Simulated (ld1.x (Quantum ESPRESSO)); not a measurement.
**Tb: generating and testing an ultrasoft potential**

Do these settings give a usable potential? It is generated, then checked for transferability, scattering, ghosts and hardness.

Program: ld1.x (Quantum ESPRESSO) 7.5. Reference atom: PBE, scalar-relativistic, spherical and spin-unpolarised. All values are calculated.

### 1 The design

Typed settings, in words:

```json
{
  "element": "terbium (Tb, Z = 65)",
  "type": "ultrasoft",
  "frozen core": "[Kr] 4d10",
  "valence charge": "19",
  "reference configuration": "4f9 5s2 5p6 5d0 6s0 6p0 (charge +2)",
  "partial waves": "5s (bound): rcut 1.95, rcutus 2.15 bohr; 6s (bound, empty): rcut 1.95, rcutus 2.15 bohr; 5p (bound): rcut 2.00, rcutus 2.20 bohr; 6p (bound, empty): rcut 2.00, rcutus 2.20 bohr; 5d (bound, empty): rcut 2.75, rcutus 3.70 bohr; 5d channel at 2.8 Ry: rcut 2.75, rcutus 3.70 bohr; 4f (bound): rcut 1.55, rcutus 1.70 bohr; 4f channel at -0.75 Ry: rcut 1.55, rcutus 1.70 bohr",
  "local potential": "all-electron potential smoothed inside 1.65 bohr (lloc = -1)",
  "core correction": "Bessel-smoothed model core inside 1.26 bohr",
  "augmentation charge": "PSQ, inside the norm-conserving radii"
}
```

### 2 Generating the potential

Tb.in

```
 &input
   title='Tb', zed=65., rel=1, dft='PBE', iswitch=3,
   config='[Xe] 4f9 5d0 6s0 6p0',
   nld=4, rlderiv=4.00, eminld=-7.0, emaxld=5.0, deld=0.02
 /
 &inputp
   pseudotype=3, tm=.true., lloc=-1, rcloc=1.65,
   nlcc=.true., new_core_ps=.true., rcore=1.26,
   which_augfun='PSQ', rmatch_augfun_nc=.true.,
   file_pseudopw='Tb.UPF', file_wfcaegen='ae.wfc', file_wfcncgen='nc.wfc', file_beta='beta', file_chi='chi', file_wfcusgen='us.wfc'
 /
8
5S  1  0   2.00   0.00  1.95  2.15  0.0
6S  2  0   0.00   0.00  1.95  2.15  0.0
5P  2  1   6.00   0.00  2.00  2.20  0.0
6P  3  1   0.00   0.00  2.00  2.20  0.0
5D  3  2   0.00   0.00  2.75  3.70  0.0
5D  3  2   0.00   2.80  2.75  3.70  0.0
4F  4  3   9.00   0.00  1.55  1.70  0.0
4F  4  3   0.00  -0.75  1.55  1.70  0.0
 &test
   configts(1)='4f9 5s2 5p6 5d0 6s0 6p0'
 /
```

On the command line:

```bash
$ ld1.x < Tb.in > Tb.out
```

What the program wrote to Tb.out (without the banner and most projector matrices):

```text
     Program LD1 v.7.5
     --------------------------- All-electron run ----------------------------

     Tb
     scalar relativistic calculation

     atomic number is 65.00
     dft =PBE   lsd =0 sic =0 latt =0  beta=0.20 tr2=1.0E-14
     Exchange-correlation= PBE
                           (   1   4   3   4   0   0   0)
     mesh =1263 r(mesh) =  99.54529 a.u. xmin = -7.00 dx = 0.01250
     1 Ry =  13.60569312 eV, c = 137.03599908

     n l     nl                  e(Ry)          e(Ha)          e(eV)
     1 0     1S 1( 2.00)     -3812.8265     -1906.4133    -51876.1475
     2 0     2S 1( 2.00)      -632.8856      -316.4428     -8610.8476
     2 1     2P 1( 6.00)      -562.4439      -281.2219     -7652.4391
     3 0     3S 1( 2.00)      -141.1531       -70.5766     -1920.4860
     3 1     3P 1( 6.00)      -119.4333       -59.7167     -1624.9734
     4 0     4S 1( 2.00)       -28.7661       -14.3830      -391.3821
     4 1     4P 1( 6.00)       -21.6179       -10.8089      -294.1259
     3 2     3D 1(10.00)       -91.1530       -45.5765     -1240.1999
     5 0     5S 1( 2.00)        -4.5144        -2.2572       -61.4211
     5 1     5P 1( 6.00)        -2.8437        -1.4219       -38.6911
     4 2     4D 1(10.00)       -11.8110        -5.9055      -160.6971
     4 3     4F 1( 9.00)        -1.2365        -0.6183       -16.8238
     5 2     5D 1( 0.00)        -0.9987        -0.4993       -13.5878
     6 0     6S 1( 0.00)        -1.0534        -0.5267       -14.3328
     6 1     6P 1( 0.00)        -0.7392        -0.3696       -10.0568

     final scf error:  8.0E-15 reached in  31 iterations

     Etot =  -23416.590081 Ry,  -11708.295041 Ha, -318598.938634 eV

     Ekin =   25205.626224 Ry,   12602.813112 Ha,  342940.015373 eV
     Encl =  -57165.593627 Ry,  -28582.796813 Ha, -777777.524077 eV
     Eh   =    9054.550742 Ry,    4527.275371 Ha,  123193.438756 eV
     Exc  =    -511.173420 Ry,    -255.586710 Ha,   -6954.868686 eV

     normalization and overlap integrals

     s(1S/1S) =  1.000000  <r> =   0.0215  <r2> =    0.0006  r(max) =   0.0136
     s(2S/2S) =  1.000000  <r> =   0.0915  <r2> =    0.0099  r(max) =   0.0772
     s(2P/2P) =  1.000000  <r> =   0.0809  <r2> =    0.0080  r(max) =   0.0632
     s(3S/3S) =  1.000000  <r> =   0.2393  <r2> =    0.0655  r(max) =   0.2205
     s(3P/3P) =  1.000000  <r> =   0.2381  <r2> =    0.0657  r(max) =   0.2150
     s(4S/4S) =  1.000000  <r> =   0.5415  <r2> =    0.3309  r(max) =   0.5031
     s(4P/4P) =  1.000000  <r> =   0.5737  <r2> =    0.3744  r(max) =   0.5289
     s(3D/3D) =  1.000000  <r> =   0.2165  <r2> =    0.0551  r(max) =   0.1761
     s(5S/5S) =  1.000000  <r> =   1.3251  <r2> =    1.9764  r(max) =   1.1772
     s(5P/5P) =  1.000000  <r> =   1.5607  <r2> =    2.7670  r(max) =   1.3507
     s(4D/4D) =  1.000000  <r> =   0.6239  <r2> =    0.4520  r(max) =   0.5491
     s(4F/4F) =  1.000000  <r> =   0.8936  <r2> =    1.0849  r(max) =   0.5561
     s(5D/5D) =  1.000000  <r> =   2.4851  <r2> =    7.2370  r(max) =   1.9408
     s(6S/6S) =  1.000000  <r> =   3.4242  <r2> =   13.0916  r(max) =   3.0821
     s(6P/6P) =  1.000000  <r> =   4.2003  <r2> =   19.7517  r(max) =   3.7645

     ------------------------ End of All-electron run ------------------------

     --------------------- Generating US pseudopotential ---------------------

      Generating local potential from pseudized AE potential:
      Matching radius rcloc =   1.6500

      Local pseudo, rcloc= 1.650 Estimated cut-off energy=     8.81 Ry

      Computing core charge for nlcc:

       r > 1.27 : true rho core
      Core charge pseudized with two Bessel functions
      Integrated core pseudo-charge :   7.20
      Wfc-us  5S rcutus= 2.172  Estimated cut-off energy=    11.75 Ry
      Wfc-us  6S rcutus= 2.172  Estimated cut-off energy=    23.88 Ry
      Wfc-us  5P rcutus= 2.227  Estimated cut-off energy=    16.90 Ry
      Wfc-us  6P rcutus= 2.227  Estimated cut-off energy=    30.47 Ry
      Wfc-us  5D rcutus= 3.672  Estimated cut-off energy=     8.82 Ry
      Wfc-us  5D rcutus= 3.672  Estimated cut-off energy=    13.43 Ry
      Wfc-us  4F rcutus= 1.691  Estimated cut-off energy=    55.92 Ry
      Wfc-us  4F rcutus= 1.691  Estimated cut-off energy=    78.21 Ry

     Q pseudized with Bessel functions
     Expected ecutrho=     251.3219 due to l1=  3   l2=  3

     ------------------- End of pseudopotential generation -------------------

     [... the all-electron block is printed once more ...]


     Computing logarithmic derivative in   3.98239
     Computing logarithmic derivative in   3.98239
     Computing the partial wave expansion
     R is outside the sphere for l=    0 j= 0.00
     R is outside the sphere for l=    0 j= 0.00
     R is outside the sphere for l=    1 j= 0.00
     R is outside the sphere for l=    1 j= 0.00
     R is outside the sphere for l=    2 j= 0.00
     R is outside the sphere for l=    2 j= 0.00
     R is outside the sphere for l=    3 j= 0.00
     R is outside the sphere for l=    3 j= 0.00

     ---------------------- Testing the pseudopotential ----------------------

     Tb
     scalar relativistic calculation

     atomic number is 65.00   valence charge is 19.00
     dft =PBE   lsd =0 sic =0 latt =0  beta=0.20 tr2=1.0E-14
     mesh =1263 r(mesh) =  99.54529 xmin = -7.00 dx = 0.01250

     n l     nl             e AE (Ry)        e PS (Ry)    De AE-PS (Ry)
     4 3     4F   1( 9.00)       -1.23653       -1.23653        0.00000
     1 0     5S   1( 2.00)       -4.51437       -4.51437       -0.00000
     2 1     5P   1( 6.00)       -2.84375       -2.84375        0.00000
     3 2     5D   1( 0.00)       -0.99868       -0.99868        0.00000
     2 0     6S   1( 0.00)       -1.05344       -1.05344       -0.00000
     3 1     6P   1( 0.00)       -0.73916       -0.73916       -0.00000

     eps = 7.7E-16  iter =  6

     Etot =  -23416.590081 Ry,  -11708.295041 Ha, -318598.938634 eV
     Etotps =  -264.465955 Ry,    -132.232978 Ha,   -3598.242627 eV

     Ekin =      45.915903 Ry,      22.957951 Ha,     624.717683 eV
     Encl =    -562.921495 Ry,    -281.460747 Ha,   -7658.937110 eV
     Ehrt =     218.339274 Ry,     109.169637 Ha,    2970.657161 eV
     Ecxc =     -46.004393 Ry,     -23.002197 Ha,    -625.921660 eV
     (Ecc =     -14.051268 Ry,      -7.025634 Ha,    -191.177240 eV)
     Epseu=      80.204756 Ry,      40.102378 Ha,    1091.241298 eV

     ---------------------- End of pseudopotential test ----------------------
```

It took 2.4 s on 1 thread of Neoverse-V2, shared host. This counts the later configuration tests of the new file too.

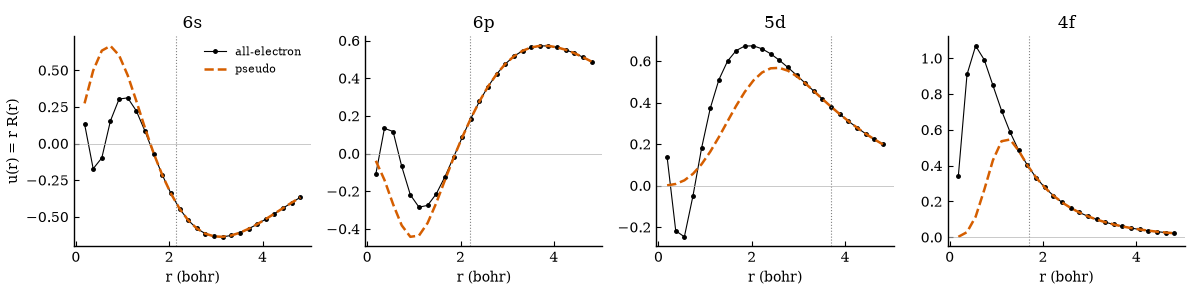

Bound waves of the atom and their pseudo partners (6s, 6p, 5d, 4f), with the matching radii dotted. The curves join 26 sampled radii, too few to resolve the innermost nodes.

### 3 Transferability test

Tb.test.in

```
 &input
   title='Tb', zed=65., rel=1, dft='PBE', iswitch=2,
   config='[Xe] 4f9 5d0 6s0 6p0'
 /
 &test
   file_pseudo='Tb.UPF', nconf=8,
   configts(1)='4f9 5s2 5p6 5d0 6s0 6p0',
   configts(2)='4f9 5s2 5p6 5d0 6s2 6p0',
   configts(3)='4f9 5s2 5p6 5d0 6s1 6p0',
   configts(4)='4f8 5s2 5p6 5d0 6s0 6p0',
   configts(5)='4f8 5s2 5p6 5d1 6s1 6p0',
   configts(6)='4f7 5s2 5p6 5d0 6s0 6p0',
   configts(7)='4f9 5s2 5p6 5d0 6s0 6p1',
   configts(8)='4f9 5s2 5p6 5d0 6s1 6p1'
 /
```

On the command line:

```bash
$ ld1.x < Tb.test.in > Tb.test.out
```

Tb.test.out, the pseudopotential blocks, each with the warnings that came before it:

```text
     ---------------------- Testing the pseudopotential ----------------------

     Tb
     scalar relativistic calculation

     atomic number is 65.00   valence charge is 19.00
     dft =PBE   lsd =0 sic =0 latt =0  beta=0.20 tr2=1.0E-14
     mesh =1263 r(mesh) =  99.54529 xmin = -7.00 dx = 0.01250

     n l     nl             e AE (Ry)        e PS (Ry)    De AE-PS (Ry)
     4 3     4F   1( 9.00)       -1.23653       -1.23653        0.00000
     1 0     5S   1( 2.00)       -4.51437       -4.51437       -0.00000
     2 1     5P   1( 6.00)       -2.84375       -2.84375        0.00000
     3 2     5D   1( 0.00)       -0.99868       -0.99868        0.00000
     2 0     6S   1( 0.00)       -1.05344       -1.05344       -0.00000
     3 1     6P   1( 0.00)       -0.73916       -0.73916       -0.00000

     eps = 7.7E-16  iter =  6

     Etot =  -23416.590081 Ry,  -11708.295041 Ha, -318598.938634 eV
     Etotps =  -264.465955 Ry,    -132.232978 Ha,   -3598.242627 eV

     Ekin =      45.915903 Ry,      22.957951 Ha,     624.717683 eV
     Encl =    -562.921495 Ry,    -281.460747 Ha,   -7658.937110 eV
     Ehrt =     218.339274 Ry,     109.169637 Ha,    2970.657161 eV
     Ecxc =     -46.004393 Ry,     -23.002197 Ha,    -625.921660 eV
     (Ecc =     -14.051268 Ry,      -7.025634 Ha,    -191.177240 eV)
     Epseu=      80.204756 Ry,      40.102378 Ha,    1091.241298 eV

     ---------------------- End of pseudopotential test ----------------------

     ---------------------- Testing the pseudopotential ----------------------

     Tb
     [...]
     n l     nl             e AE (Ry)        e PS (Ry)    De AE-PS (Ry)
     4 3     4F   1( 9.00)       -0.22265       -0.21651       -0.00614  !
     1 0     5S   1( 2.00)       -3.48997       -3.49184        0.00187
     2 1     5P   1( 6.00)       -1.82491       -1.82743        0.00252
     3 2     5D   1( 0.00)       -0.09556       -0.09662        0.00106
     2 0     6S   1( 2.00)       -0.27228       -0.27244        0.00017
     3 1     6P   1( 0.00)       -0.08613       -0.08604       -0.00009

     eps = 4.0E-15  iter = 17

     Etot =  -23417.890058 Ry,  -11708.945029 Ha, -318616.625721 eV
     Etotps =  -265.766685 Ry,    -132.883343 Ha,   -3615.939965 eV
     dEtot_ae =      -1.299977 Ry
     dEtot_ps =      -1.300730 Ry,   Delta E=       0.000753 Ry

     [...]
     ---------------------- End of pseudopotential test ----------------------

     ---------------------- Testing the pseudopotential ----------------------

     Tb
     [...]
     n l     nl             e AE (Ry)        e PS (Ry)    De AE-PS (Ry)
     4 3     4F   1( 9.00)       -0.68946       -0.68553       -0.00392
     1 0     5S   1( 2.00)       -3.96157       -3.96261        0.00105
     2 1     5P   1( 6.00)       -2.29533       -2.29686        0.00153
     3 2     5D   1( 0.00)       -0.51132       -0.51230        0.00098
     2 0     6S   1( 1.00)       -0.64230       -0.64244        0.00014
     3 1     6P   1( 0.00)       -0.39677       -0.39687        0.00011

     eps = 6.9E-15  iter =  9

     Etot =  -23417.437082 Ry,  -11708.718541 Ha, -318610.462666 eV
     Etotps =  -265.313343 Ry,    -132.656671 Ha,   -3609.771926 eV
     dEtot_ae =      -0.847001 Ry
     dEtot_ps =      -0.847388 Ry,   Delta E=       0.000387 Ry

     [...]
     ---------------------- End of pseudopotential test ----------------------

     ---------------------- Testing the pseudopotential ----------------------

     Tb
     [...]
     n l     nl             e AE (Ry)        e PS (Ry)    De AE-PS (Ry)
     4 3     4F   1( 8.00)       -2.51531       -2.41541       -0.09990  !
     1 0     5S   1( 2.00)       -5.62160       -5.61485       -0.00675  !
     2 1     5P   1( 6.00)       -3.87641       -3.87399       -0.00242
     3 2     5D   1( 0.00)       -1.82132       -1.82391        0.00259
     2 0     6S   1( 0.00)       -1.67715       -1.68383        0.00667  !
     3 1     6P   1( 0.00)       -1.27135       -1.26685       -0.00449

     eps = 3.6E-15  iter = 15

     Etot =  -23414.730380 Ry,  -11707.365190 Ha, -318573.636102 eV
     Etotps =  -262.652799 Ry,    -131.326400 Ha,   -3573.573384 eV
     dEtot_ae =       1.859702 Ry
     dEtot_ps =       1.813156 Ry,   Delta E=       0.046546 Ry

     [...]
     ---------------------- End of pseudopotential test ----------------------

     ---------------------- Testing the pseudopotential ----------------------

     Tb
     [...]
     n l     nl             e AE (Ry)        e PS (Ry)    De AE-PS (Ry)
     4 3     4F   1( 8.00)       -1.12924       -1.02623       -0.10301  !
     1 0     5S   1( 2.00)       -4.23899       -4.23349       -0.00550  !
     2 1     5P   1( 6.00)       -2.51973       -2.51739       -0.00234
     3 2     5D   1( 1.00)       -0.61295       -0.61193       -0.00102
     2 0     6S   1( 1.00)       -0.69123       -0.69371        0.00248
     3 1     6P   1( 0.00)       -0.42439       -0.42150       -0.00289

     eps = 5.4E-15  iter = 17

     Etot =  -23417.093047 Ry,  -11708.546524 Ha, -318605.781834 eV
     Etotps =  -265.020520 Ry,    -132.510260 Ha,   -3605.787867 eV
     dEtot_ae =      -0.502966 Ry
     dEtot_ps =      -0.554565 Ry,   Delta E=       0.051599 Ry

     [...]
     ---------------------- End of pseudopotential test ----------------------

     Warning: n=1, l=0 expected 0 nodes, found 1
     Warning: n=4, l=3 expected 0 nodes, found 1
     ---------------------- Testing the pseudopotential ----------------------

     Tb
     [...]
     n l     nl             e AE (Ry)        e PS (Ry)    De AE-PS (Ry)
     4 3     4F   1( 7.00)       -3.99400       -3.73849       -0.25551  !
     1 0     5S   1( 2.00)       -6.84730       -6.81765       -0.02965  !
     2 1     5P   1( 6.00)       -5.01723       -4.99652       -0.02072  !
     3 2     5D   1( 0.00)       -2.76209       -2.77349        0.01140  !
     2 0     6S   1( 0.00)       -2.38020       -2.40850        0.02830  !
     3 1     6P   1( 0.00)       -1.89022       -1.85887       -0.03135  !

     eps = 3.4E-15  iter = 14

     Etot =  -23411.487406 Ry,  -11705.743703 Ha, -318529.513201 eV
     Etotps =  -259.587580 Ry,    -129.793790 Ha,   -3531.868946 eV
     dEtot_ae =       5.102675 Ry
     dEtot_ps =       4.878376 Ry,   Delta E=       0.224300 Ry

     [...]
     ---------------------- End of pseudopotential test ----------------------

     ---------------------- Testing the pseudopotential ----------------------

     Tb
     [...]
     n l     nl             e AE (Ry)        e PS (Ry)    De AE-PS (Ry)
     4 3     4F   1( 9.00)       -0.78596       -0.78522       -0.00075
     1 0     5S   1( 2.00)       -4.06137       -4.06092       -0.00045
     2 1     5P   1( 6.00)       -2.39304       -2.39231       -0.00073
     3 2     5D   1( 0.00)       -0.58532       -0.58508       -0.00024
     2 0     6S   1( 0.00)       -0.69782       -0.69803        0.00021
     3 1     6P   1( 1.00)       -0.44853       -0.44836       -0.00017

     eps = 8.1E-15  iter =  9

     Etot =  -23417.189516 Ry,  -11708.594758 Ha, -318607.094359 eV
     Etotps =  -265.065498 Ry,    -132.532749 Ha,   -3606.399822 eV
     dEtot_ae =      -0.599435 Ry
     dEtot_ps =      -0.599543 Ry,   Delta E=       0.000108 Ry

     [...]
     ---------------------- End of pseudopotential test ----------------------

     ---------------------- Testing the pseudopotential ----------------------

     Tb
     [...]
     n l     nl             e AE (Ry)        e PS (Ry)    De AE-PS (Ry)
     4 3     4F   1( 9.00)       -0.32500       -0.32077       -0.00423
     1 0     5S   1( 2.00)       -3.59597       -3.59635        0.00038
     2 1     5P   1( 6.00)       -1.92982       -1.93043        0.00062
     3 2     5D   1( 0.00)       -0.17041       -0.17078        0.00037
     2 0     6S   1( 1.00)       -0.32952       -0.32954        0.00002
     3 1     6P   1( 1.00)       -0.13148       -0.13125       -0.00023

     eps = 4.3E-15  iter = 12

     Etot =  -23417.697965 Ry,  -11708.848982 Ha, -318614.012157 eV
     Etotps =  -265.574258 Ry,    -132.787129 Ha,   -3613.321860 eV
     dEtot_ae =      -1.107883 Ry
     dEtot_ps =      -1.108303 Ry,   Delta E=       0.000420 Ry

     [...]
     ---------------------- End of pseudopotential test ----------------------
```

Excitation and ionisation energies from 4f9 5s2 5p6 5d0 6s0 6p0, with the error of the potential. A star marks tests that logged a warning.

| valence configuration | charge | ΔE all-electron (eV) | error AE − PS (meV) |
| --- | --- | --- | --- |
| 4f9 5s2 5p6 5d0 6s2 6p0 | 0 | -17.687 | +10 |
| 4f9 5s2 5p6 5d0 6s1 6p0 | +1 | -11.524 | +5.3 |
| 4f8 5s2 5p6 5d0 6s0 6p0 | +3 | 25.303 | +633 |
| 4f8 5s2 5p6 5d1 6s1 6p0 | +1 | -6.843 | +702 |
| 4f7 5s2 5p6 5d0 6s0 6p0 * | +4 | 69.425 | +3052 |
| 4f9 5s2 5p6 5d0 6s0 6p1 | +1 | -8.156 | +1.5 |
| 4f9 5s2 5p6 5d0 6s1 6p1 | 0 | -15.074 | +5.7 |

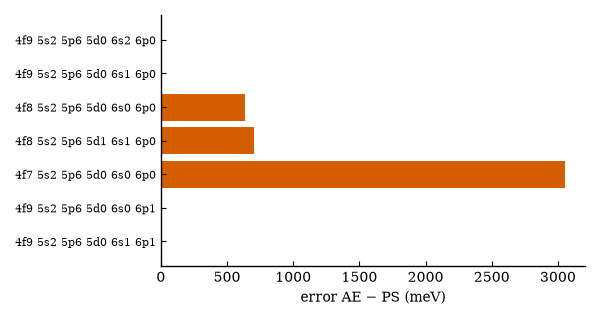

Error of the potential in each test configuration.

### 4 Scattering by logarithmic derivatives

Taken from the files of the generation run. The phase is arctan(r·u′/u) with u = r·R, unwrapped, with energies in Ry. A pole is an energy at which the radial function vanishes at the test radius. The pseudo phase is shifted by a multiple of π to meet the all-electron one at the reference energy. Levels narrower than the energy grid can be missing from the poles. The last column is the largest difference on the grid between −1 and +1 Ry.

| channel | radius (bohr) | reference (Ry) | poles AE | poles PS | window around the reference with phases within 0.05 rad (Ry) | largest difference near zero (rad) |
| --- | --- | --- | --- | --- | --- | --- |
| s | 3.98 | -1.05 | -4.51, -0.43, 3.37 | -4.51, -0.43, 3.38, 4.78 | below 4.6 | 0.001 |
| p | 3.98 | -0.74 | -2.83, 0.33, 4.36 | -2.83, 0.33, 4.43 | below 2.0 | 0.000 |
| d | 3.98 | -1.00 | -0.83, 1.78 | -0.83, 1.77 | below 3.6 | 0.005 |
| f | 3.98 | -1.24 | -1.22, 0.97, 4.02 | -1.22, 0.97, 4.08 | below 2.2 | 0.000 |

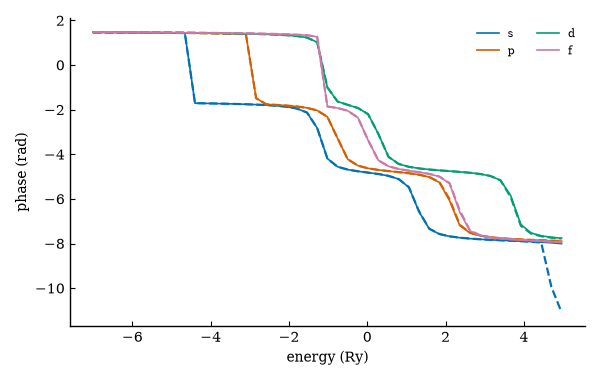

All-electron (solid) and pseudo (dashed) phases against energy.

### 5 Plane-wave convergence, by spherical Bessel functions

A separate test, outside the generator: the pseudo-atom's Hamiltonian at the reference potential is diagonalised in spherical Bessel functions j_l(qr) that vanish at 20 bohr, with q² up to the cutoff.

All-electron valence levels (Ry): 5s -4.5144, 6s -1.0534, 5p -2.8438, 6p -0.7392, 5d -0.9987, 4f -1.2365. The lowest levels of each channel (Ry) by cutoff; the last column sums, over occupied levels, occupation times the distance from the level at 400 Ry. A positive value at high cutoff is not a bound level.

| cutoff (Ry) | s #1 | s #2 | p #1 | p #2 | d #1 | f #1 | Σ f·Δε (mRy) |
| --- | --- | --- | --- | --- | --- | --- | --- |
| 8 | -4.4999 | -1.0296 | -2.7763 | -0.7028 | -0.9985 | -0.2990 | 8871.0 |
| 15 | -4.5141 | -1.0496 | -2.8427 | -0.7304 | -0.9987 | -0.4529 | 7060.1 |
| 30 | -4.5143 | -1.0534 | -2.8437 | -0.7391 | -0.9987 | -1.1711 | 589.6 |
| 45 | -4.5143 | -1.0534 | -2.8437 | -0.7391 | -0.9987 | -1.2351 | 13.2 |
| 50 | -4.5144 | -1.0534 | -2.8437 | -0.7391 | -0.9987 | -1.2358 | 6.8 |
| 70 | -4.5144 | -1.0534 | -2.8438 | -0.7392 | -0.9987 | -1.2363 | 2.2 |
| 80 | -4.5144 | -1.0534 | -2.8438 | -0.7392 | -0.9987 | -1.2365 | 0.7 |
| 100 | -4.5144 | -1.0534 | -2.8438 | -0.7392 | -0.9987 | -1.2365 | 0.4 |
| 400 | -4.5144 | -1.0534 | -2.8438 | -0.7392 | -0.9987 | -1.2365 | 0.0 |

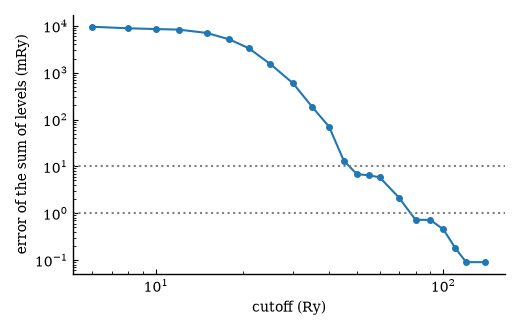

Occupation-weighted error of the valence levels against the cutoff; the dotted lines mark 10 and 1 mRy.

The sum stays within 10 mRy from 50 Ry and within 1 mRy from 80 Ry. The sum leaves out empty levels, which can need more. Ghost test: no level below the all-electron spectrum of its channel (s, p, d, f tested).

### 6 Results

| quantity | value |
| --- | --- |
| cutoffs for 10 and 1 mRy, occupied levels | 50 Ry and 80 Ry |
| bound ghosts | none found |
| largest test error (AE − PS) | +3052 meV, for 4f7 5s2 5p6 5d0 6s0 6p0 (this test logged a warning) |
| largest phase difference near zero energy, channels read | 0.005 rad |
| lowest eigenvalue of the overlap (Bessel basis) | 0.023 (p) |
| density cutoff estimated by the generator | 251 Ry |

In words: By total energies transferability is poor: the largest error is 3052 meV on 69.4 eV, for 4f7 5s2 5p6 5d0 6s0 6p0. That test lies far up in energy; among those under 40 eV, nearer to bonding, the largest error is 702 meV. The potential is of middling hardness: the looser tolerance needs 50 Ry. The slowest occupied level is 4f: taken alone it needs 50 Ry to come within 1 mRy, against 18 Ry for 5p. The Bessel-basis test finds no level below the valence levels. Near zero energy the phases of the channels with partial waves agree within 0.005 rad.
